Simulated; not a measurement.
## (11,0) C nanotube: bands by functional and under strain

Wanted: the relaxed geometry and the bands of the (11,0) C nanotube.

Main program and level: unnamed code; DFT PBE, plane waves, PAW; relaxation of a wire's period, in the first sound run; inputs show where later runs differ.

### 1. The starting structure

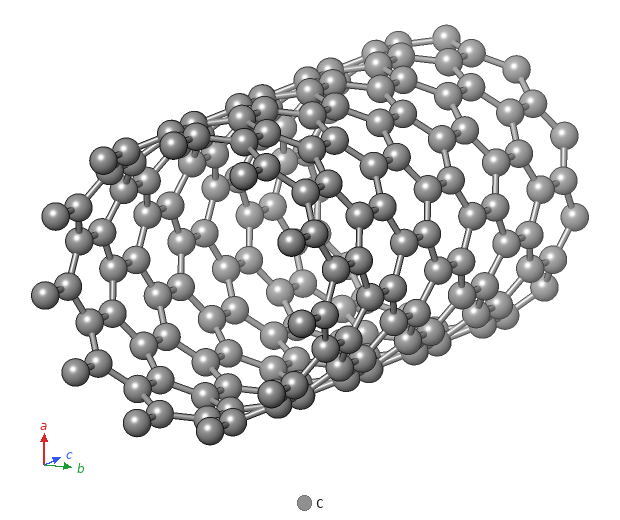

The starting structure, seen at a slant to the c axis (carbon grey). 1×1×4 cells are drawn. Some periodic images of atoms are drawn too.

The cell holds 44 atoms: 44 C. Its edges and angles: a = 15.412 Å, b = 15.324 Å, c = 4.260 Å, α = 90.0°, β = 90.0°, γ = 90.0°. Vacuum lies along a and b. The structure's axis is c.

### 2. Relaxing the period

Band widths follow the bond lengths, so the wire is relaxed first. The atoms and the third cell vector are free; the box across stays fixed as vacuum. A Fermi-Dirac smearing is set since the result may be a metal. The pressure printed is a third of the stress's trace over the whole box, vacuum included; only the stress along the axis is relaxed.

Input file input.yaml:

```yaml
crystal:
  lattice:
    - [15.412, 0.0, 0.0]
    - [0.0, 15.324, 0.0]
    - [0.0, 0.0, 4.26]
  atoms:
    - { symbol: C, position: [0.231924367, 0.579167139, 0.0] }
    - { symbol: C, position: [0.231924367, 0.420839522, 0.0] }
    - { symbol: C, position: [0.317033987, 0.712360807, 0.0] }
    - { symbol: C, position: [0.317033987, 0.287645854, 0.0] }
    - { symbol: C, position: [0.460231524, 0.778132477, 0.0] }
    - { symbol: C, position: [0.460231524, 0.221874184, 0.0] }
    - { symbol: C, position: [0.616052772, 0.755600107, 0.0] }
    - { symbol: C, position: [0.616052772, 0.244406554, 0.0] }
    - { symbol: C, position: [0.735025585, 0.651917567, 0.0] }
    - { symbol: C, position: [0.735025585, 0.348089094, 0.0] }
    - { symbol: C, position: [0.779376937, 0.500003331, 0.0] }
    - { symbol: C, position: [0.231924367, 0.579167139, 0.333333333] }
    - { symbol: C, position: [0.231924367, 0.420839522, 0.333333333] }
    - { symbol: C, position: [0.317033987, 0.712360807, 0.333333333] }
    - { symbol: C, position: [0.317033987, 0.287645854, 0.333333333] }
    - { symbol: C, position: [0.460231524, 0.778132477, 0.333333333] }
    - { symbol: C, position: [0.460231524, 0.221874184, 0.333333333] }
    - { symbol: C, position: [0.616052772, 0.755600107, 0.333333333] }
    - { symbol: C, position: [0.616052772, 0.244406554, 0.333333333] }
    - { symbol: C, position: [0.735025585, 0.651917567, 0.333333333] }
    - { symbol: C, position: [0.735025585, 0.348089094, 0.333333333] }
    - { symbol: C, position: [0.779376937, 0.500003331, 0.333333333] }
    - { symbol: C, position: [0.220607319, 0.500003331, 0.5] }
    - { symbol: C, position: [0.26495867, 0.651917567, 0.5] }
    - { symbol: C, position: [0.26495867, 0.348089094, 0.5] }
    - { symbol: C, position: [0.383931484, 0.755600107, 0.5] }
    - { symbol: C, position: [0.383931484, 0.244406554, 0.5] }
    - { symbol: C, position: [0.539752732, 0.778132477, 0.5] }
    - { symbol: C, position: [0.539752732, 0.221874184, 0.5] }
    - { symbol: C, position: [0.682950269, 0.712360807, 0.5] }
    - { symbol: C, position: [0.682950269, 0.287645854, 0.5] }
    - { symbol: C, position: [0.768059889, 0.579167139, 0.5] }
    - { symbol: C, position: [0.768059889, 0.420839522, 0.5] }
    - { symbol: C, position: [0.220607319, 0.500003331, 0.833333333] }
    - { symbol: C, position: [0.26495867, 0.651917567, 0.833333333] }
    - { symbol: C, position: [0.26495867, 0.348089094, 0.833333333] }
    - { symbol: C, position: [0.383931484, 0.755600107, 0.833333333] }
    - { symbol: C, position: [0.383931484, 0.244406554, 0.833333333] }
    - { symbol: C, position: [0.539752732, 0.778132477, 0.833333333] }
    - { symbol: C, position: [0.539752732, 0.221874184, 0.833333333] }
    - { symbol: C, position: [0.682950269, 0.712360807, 0.833333333] }
    - { symbol: C, position: [0.682950269, 0.287645854, 0.833333333] }
    - { symbol: C, position: [0.768059889, 0.579167139, 0.833333333] }
    - { symbol: C, position: [0.768059889, 0.420839522, 0.833333333] }
kpoints:
  mp_grid: { grid: [1, 1, 19] }
scf:
  occupations: { method: fermi_dirac, width: 0.05 }
hamiltonian:
  xc: pbe
relax:
  cell: { fix: [a, b, alpha, beta, gamma] }
  max_steps: 60
```

On the command line:

```console
> dft run input.yaml --threads 8 --pin off --max-ram 16384MiB --backend cpu --events-out ev --progress --plain --runs-dir out
```

Numbers of over 12 decimals in the logs are rounded to 6 here.

What it wrote:

```text
Engine: dft, aarch64-unknown-linux-gnu
Pseudopotentials: kind: paw
Pseudopotential: C, paw, valence charge 4, recommended cutoff 420 eV (normal), C.paw
Functional definition: PBE
  parameter kappa = 0.804
  parameter beta = 0.066725
  exchange = pbe_x(kappa = kappa, mu = beta*pi^2/3)
  correlation = pbe_c(beta = beta)
Crystal: 44 atoms, lattice volume = 1006.099 Å³
Basis set: ecut = 420 eV, 19587 PW (Γ), exchange–correlation on 216×216×60 points (8 copies of the dense FFT grid, shifted against one another)
Bands: 132, of which v1, the nominal top of the filled ones, is band 88 counted from 1 (87 counted from 0)
Symmetry: 8 space group operations
Space group: Pmma (ITA 51), of the structure as read, at distance tolerance 1.0e-4 Å
k-points: 10 of 19
Non-local potential: C, projectors of the file, l = 0: 2, l = 1: 2, l = 2: 1
PAW form: soft (Blöchl's): semilocal exchange-correlation on the pseudo side does not see the compensation charge
PAW one-centre angular grid: C, 110 points (default); XC on 64 Gauss nodes
Initial density: superposition of atomic densities (neutral atoms: chi_scale 0, normalization atom), corrected by the library's trained network
Initial wavefunctions: pseudopotential atomic-orbital guess
Functional: x = pbe(κ = 0.804, μ = 0.219515), c = pbe(β = 0.066725)
SCF iter   1: F=—  HF=-11036.684997 eV  |F-HF|=—  |Δ(HF+E_count)|=         —  Δρ=2.61e-3  dr2=9.51e-2  ethr=1.77e-3  ⟨swp⟩=12.1  Hψ=8717  notcnv=0  defer=226
preconditioner: auto → Resta (q_TF=auto, 2.040 Å⁻¹)  ε∞=2.2  [insulator: Δε(μ)=0.799 eV  Ē_g=14.393 eV  σ=0.050 eV  W_gap=1.00  n_scr=144 (ndim 8)  ℏωp=15.5 eV  f_vac=0.584  D(μ)=0.00/eV (n_scr^D=0)  ε∞_Penn≈2.2  vacuum switching on, ρ_ref=1.5e-2 e/Å³]
SCF iter   2: F=—  HF=-11036.693225 eV  |F-HF|=—  |Δ(HF+E_count)|=   8.23e-3  Δρ=1.30e-3  dr2=1.19e-2  ethr=5.40e-5  ⟨swp⟩=2.0  Hψ=2067  notcnv=0  defer=321
SCF iter   3: F=—  HF=-11036.699004 eV  |F-HF|=—  |Δ(HF+E_count)|=   5.78e-3  Δρ=4.19e-4  dr2=1.30e-3  ethr=6.78e-6  ⟨swp⟩=2.2  Hψ=1478  notcnv=0  defer=321
SCF iter   4: F=—  HF=-11036.703680 eV  |F-HF|=—  |Δ(HF+E_count)|=   4.68e-3  Δρ=6.09e-5  dr2=3.13e-5  ethr=7.41e-7  ⟨swp⟩=3.0  Hψ=2092  notcnv=0  defer=321
SCF iter   5: F=—  HF=-11036.704195 eV  |F-HF|=—  |Δ(HF+E_count)|=   5.16e-4  Δρ=2.54e-5  dr2=2.50e-5  ethr=1.78e-8  ⟨swp⟩=2.0  Hψ=1909  notcnv=0  defer=323
SCF iter   6: F=—  HF=-11036.704190 eV  |F-HF|=—  |Δ(HF+E_count)|=   5.04e-6  Δρ=7.48e-6  dr2=9.20e-7  ethr=1.42e-8  ⟨swp⟩=2.0  Hψ=1547  notcnv=0  defer=323
SCF iter   7: F=—  HF=-11036.704191 eV  |F-HF|=—  |Δ(HF+E_count)|=   7.46e-7  Δρ=3.46e-6  dr2=2.98e-7  ethr=5.68e-11  ⟨swp⟩=5.0  Hψ=4473  notcnv=0
SCF iter   8: F=-11036.704191 eV  HF=-11036.704191 eV  |F-HF|=2.57e-8  |Δ(HF+E_count)|=   2.69e-7  Δρ=1.05e-6  dr2=7.35e-9  ethr=5.68e-11  ⟨swp⟩=4.0  Hψ=3789  notcnv=0
SCF 1 converged in 8 iterations: F = -11036.704191 eV  dr2 = 7.35e-9
  greatest PAW one-centre occupation: 0.675 electrons in one spin orbital (limit 2), on the C atom at site 39 (counted from 0), in its partial waves of l = 0
relax step   1: F+E_penalty+E_count = -11036.70419128 eV  Δ(F+E_penalty+E_count) = +0.000e0 eV  max|allowed force component| = 2.543e-1 eV/Å  Δτ_max = 0.0000 Å  P = +1.969 GPa  Ω = 1006.099 Å³  fix = [a, b, alpha, beta, gamma]  reactions: a +2.203, b +2.203 GPa  (8 SCF iters, dr2 threshold 1.00e-7 eV, accepted)
Crystal: 44 atoms, lattice volume = 1007.338 Å³
Basis set: ecut = 420 eV, 19619 PW (Γ), exchange–correlation on 216×216×60 points (8 copies of the dense FFT grid, shifted against one another)
Initial density: handed on by an earlier stage of this run
Initial wavefunctions: those handed on with the density
iter 1 solved again at ethr=2.67e-4 eV; its pass at ethr=3.10e-3 eV (dr2=4.70e-1 eV) is discarded
SCF iter   1: F=—  HF=-11036.975285 eV  |F-HF|=—  |Δ(HF+E_count)|=         —  Δρ=7.29e-3  dr2=4.61e-1  ethr=2.67e-4  ⟨swp⟩=6.0  Hψ=5830  notcnv=0  defer=1
preconditioner: auto → Resta (q_TF=auto, 2.040 Å⁻¹)  ε∞=2.2  [insulator: Δε(μ)=0.864 eV  Ē_g=14.184 eV  σ=0.050 eV  W_gap=1.00  n_scr=144 (ndim 8)  ℏωp=15.5 eV  f_vac=0.582  D(μ)=0.00/eV (n_scr^D=0)  ε∞_Penn≈2.2  vacuum switching on, ρ_ref=1.5e-2 e/Å³]
SCF iter   2: F=—  HF=-11036.847062 eV  |F-HF|=—  |Δ(HF+E_count)|=   1.28e-1  Δρ=2.76e-3  dr2=3.34e-2  ethr=2.62e-4  ⟨swp⟩=4.6  Hψ=2553  notcnv=0  defer=31
SCF iter   3: F=—  HF=-11036.840229 eV  |F-HF|=—  |Δ(HF+E_count)|=   6.83e-3  Δρ=9.10e-4  dr2=4.81e-3  ethr=1.90e-5  ⟨swp⟩=2.3  Hψ=1772  notcnv=0  defer=32
SCF iter   4: F=—  HF=-11036.839265 eV  |F-HF|=—  |Δ(HF+E_count)|=   9.64e-4  Δρ=5.84e-5  dr2=2.83e-5  ethr=2.73e-6  ⟨swp⟩=2.1  Hψ=1763  notcnv=0  defer=32
SCF iter   5: F=—  HF=-11036.839741 eV  |F-HF|=—  |Δ(HF+E_count)|=   4.76e-4  Δρ=1.86e-5  dr2=2.09e-5  ethr=2.50e-9  ⟨swp⟩=5.0  Hψ=4693  notcnv=0
SCF iter   6: F=-11036.839736 eV  HF=-11036.839737 eV  |F-HF|=1.72e-6  |Δ(HF+E_count)|=   3.27e-6  Δρ=7.31e-6  dr2=1.99e-6  ethr=2.50e-9  ⟨swp⟩=3.0  Hψ=4290  notcnv=0
SCF 2 converged in 6 iterations: F = -11036.839736 eV  dr2 = 1.99e-6
  greatest PAW one-centre occupation: 0.672 electrons in one spin orbital (limit 2), on the C atom at site 33 (counted from 0), in its partial waves of l = 0
relax step   2: F+E_penalty+E_count = -11036.83973568 eV  Δ(F+E_penalty+E_count) = -1.355e-1 eV  max|allowed force component| = 1.664e-1 eV/Å  Δτ_max = 0.0306 Å  P = +0.627 GPa  Ω = 1007.338 Å³  energy of the carried Pulay correction = -1.615e-3 eV  fix = [a, b, alpha, beta, gamma]  reactions: a +0.680, b +0.680 GPa  (6 SCF iters, dr2 threshold 4.40e-6 eV, accepted)
Crystal: 44 atoms, lattice volume = 1008.404 Å³
Basis set: ecut = 420 eV, 19627 PW (Γ), exchange–correlation on 216×216×60 points (8 copies of the dense FFT grid, shifted against one another)
iter 1 solved again at ethr=4.23e-5 eV; its pass at ethr=3.10e-3 eV (dr2=7.44e-2 eV) is discarded
SCF iter   1: F=—  HF=-11036.880514 eV  |F-HF|=—  |Δ(HF+E_count)|=         —  Δρ=3.01e-3  dr2=7.89e-2  ethr=4.23e-5  ⟨swp⟩=3.2  Hψ=4939  notcnv=0  defer=1
preconditioner: auto → Resta (q_TF=auto, 2.040 Å⁻¹)  ε∞=2.2  [insulator: Δε(μ)=0.904 eV  Ē_g=14.178 eV  σ=0.050 eV  W_gap=1.00  n_scr=144 (ndim 8)  ℏωp=15.5 eV  f_vac=0.581  D(μ)=0.00/eV (n_scr^D=0)  ε∞_Penn≈2.2  vacuum switching on, ρ_ref=1.5e-2 e/Å³]
SCF iter   2: F=—  HF=-11036.858113 eV  |F-HF|=—  |Δ(HF+E_count)|=   2.24e-2  Δρ=1.15e-3  dr2=5.95e-3  ethr=4.23e-5  ⟨swp⟩=2.0  Hψ=2204  notcnv=0
SCF iter   3: F=—  HF=-11036.856808 eV  |F-HF|=—  |Δ(HF+E_count)|=   1.30e-3  Δρ=3.73e-4  dr2=7.86e-4  ethr=3.38e-6  ⟨swp⟩=3.0  Hψ=2052  notcnv=0
[...]
SCF 5 converged in 5 iterations: F = -11036.860336 eV  dr2 = 8.90e-11
  greatest PAW one-centre occupation: 0.671 electrons in one spin orbital (limit 2), on the C atom at site 23 (counted from 0), in its partial waves of l = 0
relax step   5: F+E_penalty+E_count = -11036.86033607 eV  Δ(F+E_penalty+E_count) = -2.675e-3 eV  max|allowed force component| = 1.520e-3 eV/Å  Δτ_max = 0.0000 Å  P = -0.003 GPa  Ω = 1008.444 Å³  fix = [a, b, alpha, beta, gamma]  reactions: a -0.003, b -0.001 GPa  stress off target by 4.52e-3 GPa on what of the cell is left free  SCF on the basis re-selected at this cell (its energy is not comparable with the rows above)  (5 SCF iters)
basis re-selected at this cell: Δ(F+E_penalty+E_count) = -2.675e-3 eV, ΔP = +0.006 GPa vs the last step (what re-selecting the basis moved, of the pressure what is left beyond the Pulay correction that the steps carried, after the strain that the cell walked since its last selection, with what the two solves' SCF thresholds leave and, on support functions, any second-order correction that the steps lacked; it is no m [...]
SCF converged after 5 iterations
Free energy (F): -11036.860336 eV
Harris-Foulkes:  -11036.860336 eV  (|F-HF|=5.29e-10)
Internal energy: -11036.860305 eV  (E = F + TS)
E sigma→0 (E₀):  -11036.860321 eV
Entropy (-TS):   -0.000031 eV (-0.001 meV/atom)
Fermi energy:    0.155656 eV
--- Per-component energies (eV) ---
  E_band       = -1599.771303
  E_kinetic    = 3992.377940
  E_local      = -34530.686992  (includes V_loc(G=0)·N_el)
  E_nonlocal   = 1199.674947
  E_hartree    = 15323.596796
  E_xc         = -2108.431145
  E_vxc        = -2609.998454  (∫ρ·V_xc dr)
  E_paw        = -4370.309415  (= ΣΔE_a)
  E_vpaw       = -298.333351  (= ΣTr[D̂ρ^β])
  E_aug_tail   = 0.000328  (compensation charges beyond the density's cutoff)
  E_ewald      = 9456.917235
  E_smearing   = -0.000031  (= −TS)
  E_closure    = -0.000000  (closes the sum)
  Σ components = -11036.860336   (vs F -11036.860336, Δ=0.00e0)
--- Forces (eV/Å), atoms counted from 1 ---
  atom   1  C     -0.00004761     0.00001434    -0.00135121
  atom   2  C     -0.00004761    -0.00001434    -0.00135121
  atom   3  C      0.00003933     0.00006241    -0.00137572
  atom   4  C      0.00003933    -0.00006241    -0.00137572
  atom   5  C      0.00004219     0.00005489    -0.00142934
  atom   6  C      0.00004219    -0.00005489    -0.00142934
  atom   7  C     -0.00003318     0.00006068    -0.00152032
  atom   8  C     -0.00003318    -0.00006068    -0.00152032
  atom   9  C     -0.00000536     0.00009897    -0.00140162
  atom  10  C     -0.00000536    -0.00009897    -0.00140162
  atom  11  C      0.00002692     0.00000000    -0.00136843
  atom  12  C     -0.00004761     0.00001434     0.00135121
  atom  13  C     -0.00004761    -0.00001434     0.00135121
  atom  14  C      0.00003933     0.00006241     0.00137572
  atom  15  C      0.00003933    -0.00006241     0.00137572
  atom  16  C      0.00004219     0.00005489     0.00142934
  atom  17  C      0.00004219    -0.00005489     0.00142934
  atom  18  C     -0.00003318     0.00006068     0.00152032
  atom  19  C     -0.00003318    -0.00006068     0.00152032
  atom  20  C     -0.00000536     0.00009897     0.00140162
  atom  21  C     -0.00000536    -0.00009897     0.00140162
  atom  22  C      0.00002692    -0.00000000     0.00136843
  atom  23  C     -0.00002692    -0.00000000    -0.00136843
  atom  24  C      0.00000536     0.00009897    -0.00140162
  atom  25  C      0.00000536    -0.00009897    -0.00140162
  atom  26  C      0.00003318     0.00006068    -0.00152032
  atom  27  C      0.00003318    -0.00006068    -0.00152032
  atom  28  C     -0.00004219     0.00005489    -0.00142934
  atom  29  C     -0.00004219    -0.00005489    -0.00142934
  atom  30  C     -0.00003933     0.00006241    -0.00137572
  atom  31  C     -0.00003933    -0.00006241    -0.00137572
  atom  32  C      0.00004761     0.00001434    -0.00135121
  atom  33  C      0.00004761    -0.00001434    -0.00135121
  atom  34  C     -0.00002692    -0.00000000     0.00136843
  atom  35  C      0.00000536     0.00009897     0.00140162
  atom  36  C      0.00000536    -0.00009897     0.00140162
  atom  37  C      0.00003318     0.00006068     0.00152032
  atom  38  C      0.00003318    -0.00006068     0.00152032
  atom  39  C     -0.00004219     0.00005489     0.00142934
  atom  40  C     -0.00004219    -0.00005489     0.00142934
  atom  41  C     -0.00003933     0.00006241     0.00137572
  atom  42  C     -0.00003933    -0.00006241     0.00137572
  atom  43  C      0.00004761     0.00001434     0.00135121
  atom  44  C      0.00004761    -0.00001434     0.00135121
  max |Σ_I F_I| component: 2.60e-18 eV/Å
--- Stress (GPa, compression-positive) ---
       -0.002667       0.000000       0.000000
        0.000000      -0.000675      -0.000000
        0.000000      -0.000000      -0.004519
  P = ⅓ Tr σ = -0.0026 GPa (-0.026 kbar)
--- Relaxed structure (4 steps of the walk, 4 accepted, 1 SCFs on fresh bases) ---
  F+E_penalty+E_count = -11036.86033607 eV   max|allowed force component| = 1.520e-3 eV/Å   (the final SCF, on the basis selected at the relaxed cell)
  cell:  # Å, volume = 1008.4439 Å³
    - [15.412, 0.0, 0.0]
    - [0.0, 15.324, 0.0]
    - [0.0, 0.0, 4.269929]
  atoms:
    - { symbol: C, position: [0.229233, 0.579958, 0.000342813] }
    - { symbol: C, position: [0.229233, 0.420042, 0.000342813] }
    - { symbol: C, position: [0.315206, 0.714482, 0.000341842] }
    - { symbol: C, position: [0.315206, 0.285518, 0.000341842] }
    - { symbol: C, position: [0.459840, 0.780916, 0.000343046] }
    - { symbol: C, position: [0.459840, 0.219084, 0.000343046] }
    - { symbol: C, position: [0.617225, 0.758155, 0.000342546] }
    - { symbol: C, position: [0.617225, 0.241845, 0.000342546] }
    - { symbol: C, position: [0.737396, 0.653436, 0.000343469] }
    - { symbol: C, position: [0.737396, 0.346564, 0.000343469] }
    - { symbol: C, position: [0.782199, 0.5, 0.00034201] }
    - { symbol: C, position: [0.229233, 0.579958, 0.332991] }
    - { symbol: C, position: [0.229233, 0.420042, 0.332991] }
    - { symbol: C, position: [0.315206, 0.714482, 0.332991] }
    - { symbol: C, position: [0.315206, 0.285518, 0.332991] }
    - { symbol: C, position: [0.459840, 0.780916, 0.332990] }
    - { symbol: C, position: [0.459840, 0.219084, 0.332990] }
    - { symbol: C, position: [0.617225, 0.758155, 0.332991] }
    - { symbol: C, position: [0.617225, 0.241845, 0.332991] }
    - { symbol: C, position: [0.737396, 0.653436, 0.332990] }
    - { symbol: C, position: [0.737396, 0.346564, 0.332990] }
    - { symbol: C, position: [0.782199, 0.5, 0.332991] }
    - { symbol: C, position: [0.217801, 0.5, 0.500342] }
    - { symbol: C, position: [0.262604, 0.653436, 0.500343] }
    - { symbol: C, position: [0.262604, 0.346564, 0.500343] }
    - { symbol: C, position: [0.382775, 0.758155, 0.500343] }
    - { symbol: C, position: [0.382775, 0.241845, 0.500343] }
    - { symbol: C, position: [0.540160, 0.780916, 0.500343] }
    - { symbol: C, position: [0.540160, 0.219084, 0.500343] }
    - { symbol: C, position: [0.684794, 0.714482, 0.500342] }
    - { symbol: C, position: [0.684794, 0.285518, 0.500342] }
    - { symbol: C, position: [0.770767, 0.579958, 0.500343] }
    - { symbol: C, position: [0.770767, 0.420042, 0.500343] }
    - { symbol: C, position: [0.217801, 0.5, 0.832991] }
    - { symbol: C, position: [0.262604, 0.653436, 0.832990] }
    - { symbol: C, position: [0.262604, 0.346564, 0.832990] }
    - { symbol: C, position: [0.382775, 0.758155, 0.832991] }
    - { symbol: C, position: [0.382775, 0.241845, 0.832991] }
    - { symbol: C, position: [0.540160, 0.780916, 0.832990] }
    - { symbol: C, position: [0.540160, 0.219084, 0.832990] }
    - { symbol: C, position: [0.684794, 0.714482, 0.832991] }
    - { symbol: C, position: [0.684794, 0.285518, 0.832991] }
    - { symbol: C, position: [0.770767, 0.579958, 0.832991] }
    - { symbol: C, position: [0.770767, 0.420042, 0.832991] }
```

The job ended after 84 s (8 threads of Arm Neoverse V1, shared host; peak memory 5.9 GiB).

The steps of the relaxation:

```csv
step,energy less that of the first step (eV),largest force component (eV/Å),pressure (GPa),volume (Å³)
1,0.0000,0.2543,1.97,1006.10
2,-0.1355,0.1664,0.63,1007.34
3,-0.1529,0.0551,0.00,1008.40
4,-0.1535,0.0014,-0.01,1008.44
5*,-0.1561,0.0015,0.00,1008.44
```

Relaxation steps marked * repeat the geometry before them on a plane-wave basis chosen anew for their cell, so energy and pressure can jump there.

Forces are held to the 8 operations that the run works with; a distortion that breaks them can't arise in this run.

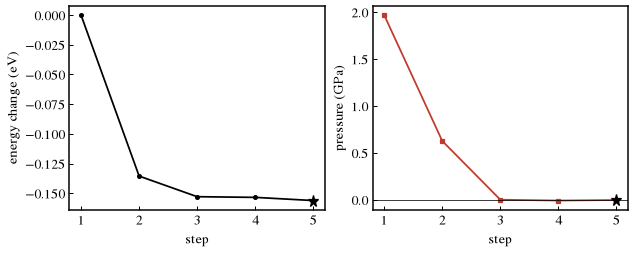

Energy and pressure along the relaxation. Stars mark steps on a basis chosen anew.

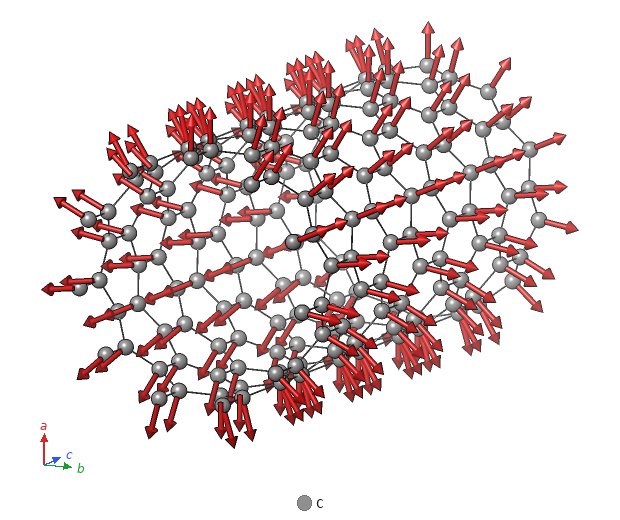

Displacements in the relaxation, exaggerated, measured against the changing cell; the longest in the cell stands for 0.04 Å. 1×1×4 cells are drawn. Some periodic images of atoms are drawn too.

```csv
cell as run,before,after,change
c (Å),4.260,4.270,+0.2 %
```

The atoms that moved most (Å, along periodic axes as changes of fractional coordinates times the final cell, across vacuum about the mean position):

```csv
atom,dx,dy,dz,length
C23,-0.043,0.000,0.001,0.043
C34,-0.043,0.000,-0.001,0.043
C22,0.043,0.000,-0.001,0.043
C11,0.043,0.000,0.001,0.043
C12,-0.042,0.012,-0.001,0.043
C1,-0.042,0.012,0.001,0.043
C13,-0.042,-0.012,-0.001,0.043
C2,-0.042,-0.012,0.001,0.043
```

This step gave:

```
cell length along the wire : 4.270 Å
```

The cell's length comes to 4.270 Å with spin left out.

[end of part 1 of 4]

[Logs are printed without paths, hosts, clocks, repeated set-up lines and the standing remarks that a program may print on its own settings, such as how far it seeks lower states.]

[Hosts, paths, dates, database ids (printed as entryN), source tags and the programs' standing remarks are cut or masked in the printed files.]
